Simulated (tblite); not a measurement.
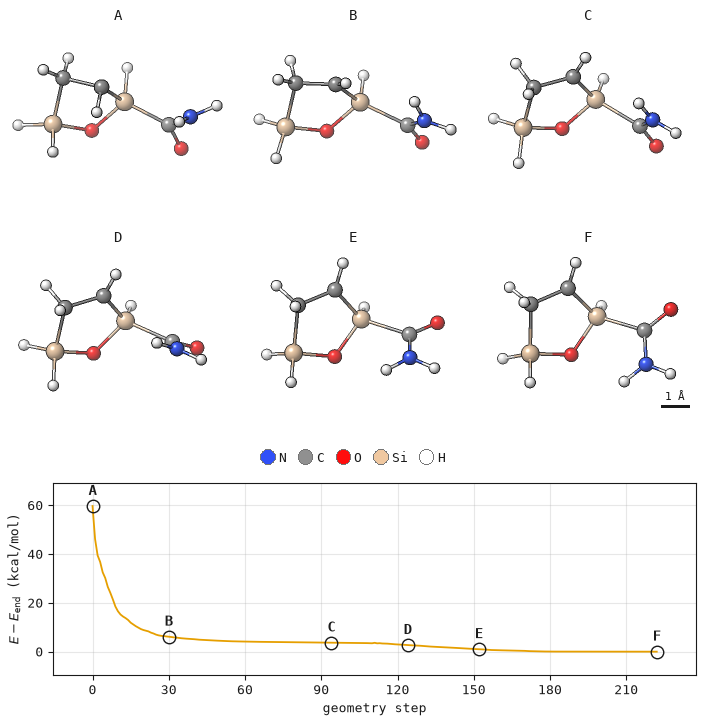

Frames of a relaxation of C3H8NO2Si2 (multiplicity 2), marked on the history of the run. Style: ball-and-stick. Shown from a free direction.

Method: GFN2-xTB geometry optimisation, gas phase (tblite). 

Describe the path.

After 222 geometry steps the energy has fallen by 59.7 kcal/mol. The largest move after the best rigid fit is that of an H atom, 2.71 Å. Largest moves by element: H 2.71 Å, O 2.58 Å, N 1.09 Å, C 1.00 Å, Si 0.46 Å. Some distances before and after: C–Si 1.811 → 1.922 Å, O–Si 1.728 → 1.628 Å, C–O 1.298 → 1.215 Å, O–Si 1.744 → 1.662 Å. Bond angles that change, for instance: Si–C–H 108.2° → 127.1°, Si–O–Si 102.7° → 119.1°, Si–C–C 98.2° → 114.4°. Among other motions, torsion angles change about C–Si by about 135°, C–N by about 60°. From step 0 to 30: an H atom moves most (1.19 Å), energy −53.5 kcal/mol. From step 30 to 94: an H atom moves most (1.08 Å), energy −2.42 kcal/mol. From step 94 to 124: O and H atoms move most (0.82 Å), energy −1.03 kcal/mol. From step 124 to 152: an H atom moves most (1.17 Å), energy −1.69 kcal/mol. From step 152 to 222: O and H atoms move most (0.71 Å), energy −1.01 kcal/mol.

Run time: the GFN2-xTB geometry optimisation behind this (16 atoms in its input) took 1.5 s on one thread of Arm Neoverse V2, with a peak memory of 0.18 GiB. The host was shared, so the time is rough.
